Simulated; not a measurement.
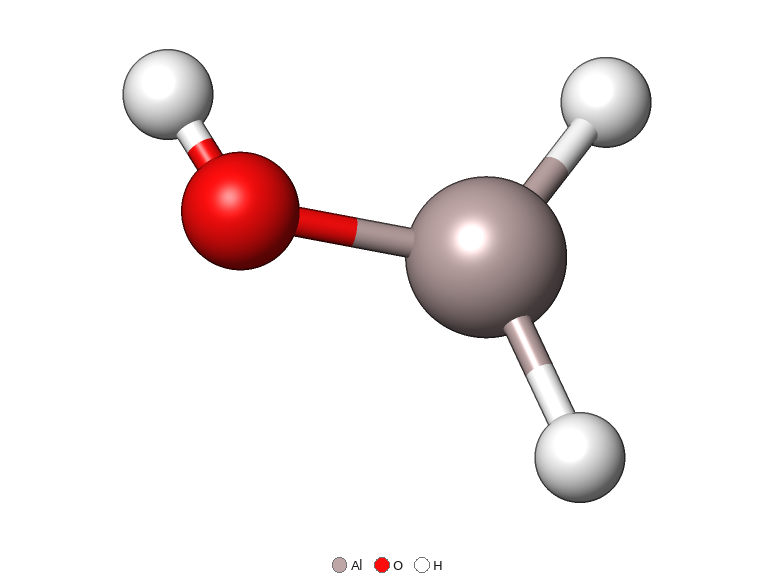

The picture shows a molecular structure as a ball-and-stick model. Every bond is drawn as one stick, whatever its order.

The geometry was computed by an optimisation with PBE0-D4/def2-TZVP.

Describe the molecule.

It has 5 atoms: 1 aluminium, 3 hydrogen and 1 oxygen (AlH3O). This geometry has Cs symmetry. All atoms lie on one plane. Coordination: 1 Al trigonal planar; 1 O bent.

The parts below concern this one geometry. Atoms keep their numbers from picture to picture.

**Shape**

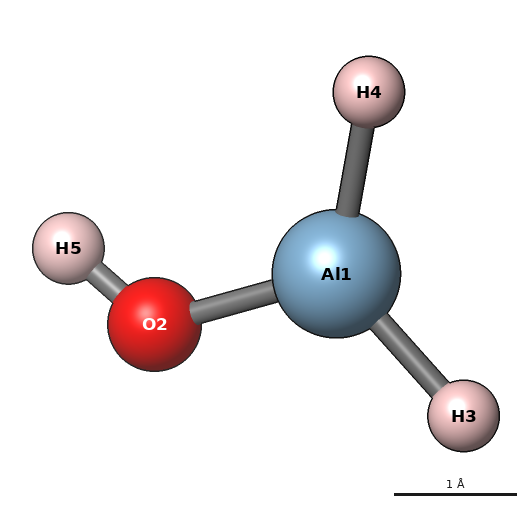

The atoms are numbered.

Which atoms are bonded, and how long are the bonds?

```
  bond  length (Å)
Al1–O2       1.696
Al1–H3       1.577
Al1–H4       1.585
 O2–H5       0.956
```

**Vibrations**

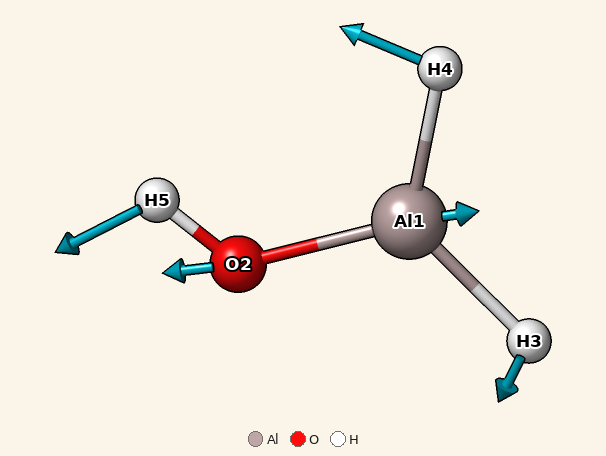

The arrows show one normal mode. Harmonic vibrations computed with RKS PBE0-D4/def2-TZVP at a stationary point of the same level.

Estimate its harmonic wavenumber.

Answer. 865 cm⁻¹; it is mode 6 of 9 counted from the lowest.

**Electronic properties**

Method: RKS PBE0-D4/def2-TZVPP.

What does the calculation give?

- HOMO energy (Kohn–Sham orbital): −8.37 eV
- LUMO energy (Kohn–Sham orbital): −0.96 eV
- HOMO–LUMO gap: 7.41 eV

**Dipole moment**

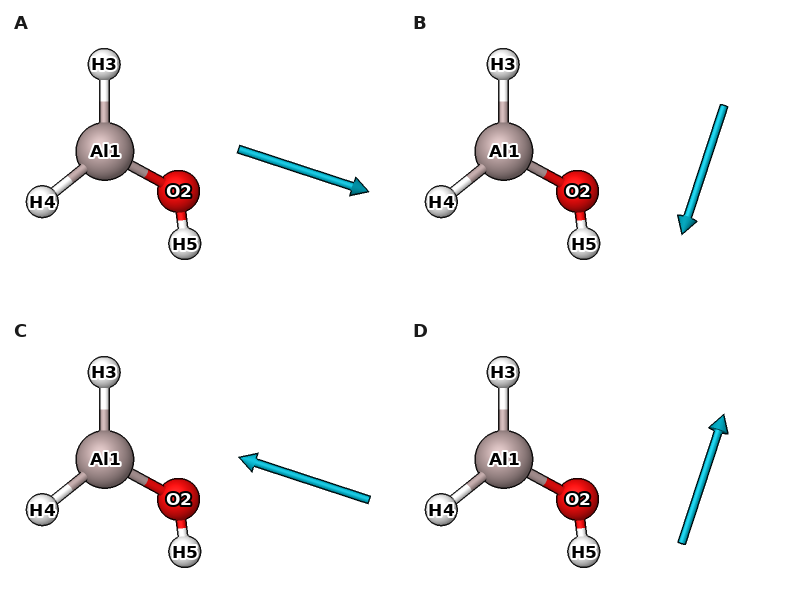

The same molecule four times, each with an arrow. Level of theory: RKS PBE0-D4/def2-TZVP.

Which arrow points along the dipole moment, from the negative to the positive end?

Answer. B. The dipole moment is 1.27 D; it points from the side of H3 to the side of H4 (the outermost atoms at the two ends).

Wall-clock times with 5 atoms in the input: PBE0-D4/def2-TZVPP, 0.9 s; PBE0-D4/def2-TZVP relaxation, 12 s; PBE0-D4/def2-TZVP vibrational analysis, 18 s. They ran on 4 threads of Intel Xeon at 2.5 GHz. Launch command: `dft run in.yaml --threads 4 --pin off --events-out ev --progress --plain --max-ram 9574MiB`. Each time covers all that its run computed. The hosts were shared with other jobs. The program was a development build.
